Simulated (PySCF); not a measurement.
## Electronic structure of C6H11ClOSi in real space

```xyz
20

C    -2.3764    1.4367    0.2577
C    -1.2419    0.9944    0.7669
C    -0.2964    0.0441    0.0645
C    -0.4890    0.1805   -1.4290
O    -0.8645   -0.6792   -2.1737
C     1.1532    0.4372    0.3902
Si    2.5056   -0.6234   -0.4417
C    -0.6161   -1.3968    0.4698
Cl   -0.3657   -1.6619    2.2068
H    -2.7184    1.1480   -0.7230
H    -3.0160    2.1062    0.8073
H    -0.9327    1.2884    1.7605
H    -0.2353    1.1934   -1.7981
H     1.2785    0.3943    1.4736
H     1.2871    1.4839    0.1064
H     2.6191   -1.9151    0.2341
H     3.7612    0.1155   -0.3128
H     2.1762   -0.8129   -1.8542
H     0.0268   -2.0968   -0.0638
H    -1.6605   -1.6257    0.2554
```

Geometry: GFN2-xTB.

These are results of PBE0/pcSseg-1, SCF density, gas phase, non-relativistic (PySCF 2.14.0), not measurements.

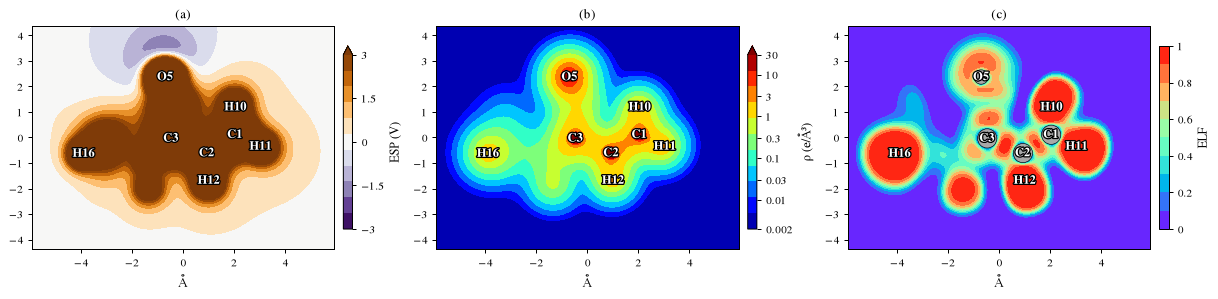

Figure 1. (a) electrostatic potential; (b) electron density; (c) ELF on the plane of atoms C1, C2 and C3. Grey discs cover the atomic cores in the ELF map.

**Read the bonding off the picture.**

Atoms in the plane: C, O and H. C–C (1.32 Å): the density is about 2.3 e/Å³ at the midpoint; the ELF peaks at about 0.90 between the atoms: a short, multiple covalent bond. C–H (1.08 Å): ρ is about 2 e/Å³ halfway; the ELF climbs to about 1 towards the hydrogen, as it does in any bond to H: a covalent bond by its length. C–C (1.51 Å): the density is about 1.7 e/Å³ at the midpoint; the ELF peaks at about 0.95 between the atoms (localised, covalent bonding). The ELF also peaks beside O5, away from the bonds: lone-pair regions. In this plane, outside the dense part of the molecule, the potential is most negative (−1.6 V) near O5.

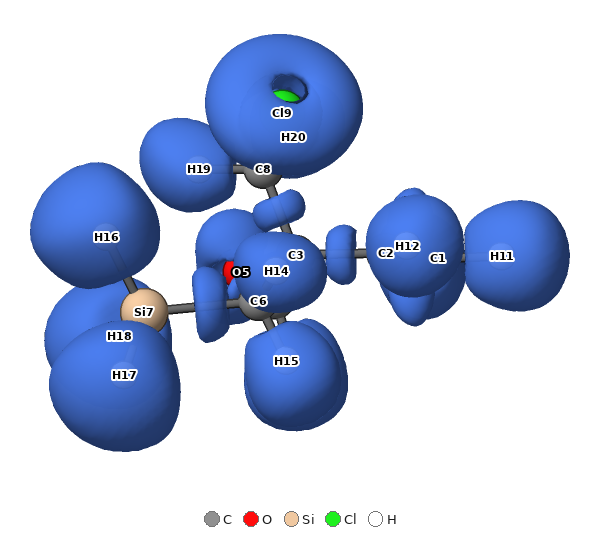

Figure 2. Isosurface of the ELF at 0.8 (blue), seen at a tilt. Only the valence region is drawn (cores and ρ < 0.01 e/Å³ removed).

**Where are the electrons localised?**

At this value the surface marks out five regions between bonded C–C atoms (shared pairs), one region between bonded C–Cl atoms (shared pairs), one region between bonded C–Si atoms (shared pairs), eleven regions around hydrogen nuclei, one region on O in which the atom's valence shell and bonds are merged and one ring or bowl of non-bonding electrons around Cl. Along the contacts the grid gives the following. C–O (1.20 Å): the ELF peaks at about 0.85 between the atoms (a multiple bond).

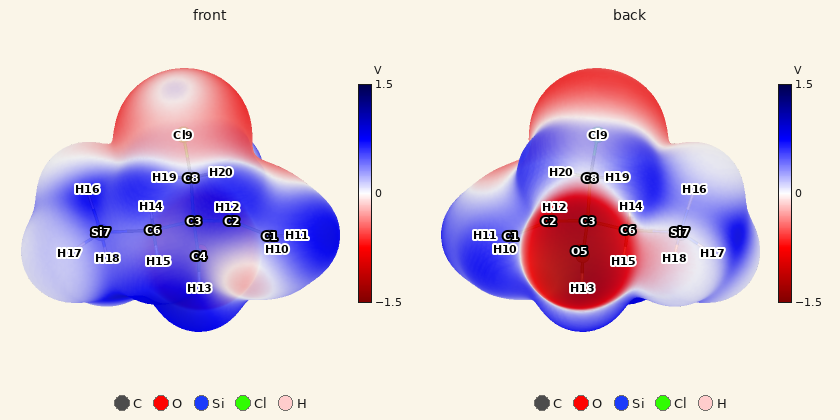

Figure 3. The molecular electrostatic potential painted on the density surface at 0.001 e/bohr³, seen from the front and from behind; the colour scale runs from red (negative) to blue (positive).

**Describe the electrostatic potential map.**

The most negative region (about −1.3 V) lies over O5, the most positive (about +0.9 V) over Si7, H13 and H15. O5 is a likely acceptor of a hydrogen bond.

**How polar is the molecule by this calculation?**

Its dipole moment is 2.22 D.

Time and hardware: the PBE0/pcSseg-1 NMR shielding run behind this (20 atoms in its input) took 1.8 min of wall time on one thread of Arm Neoverse N1, with a peak memory of 0.97 GiB. The host was shared, so the time is rough.
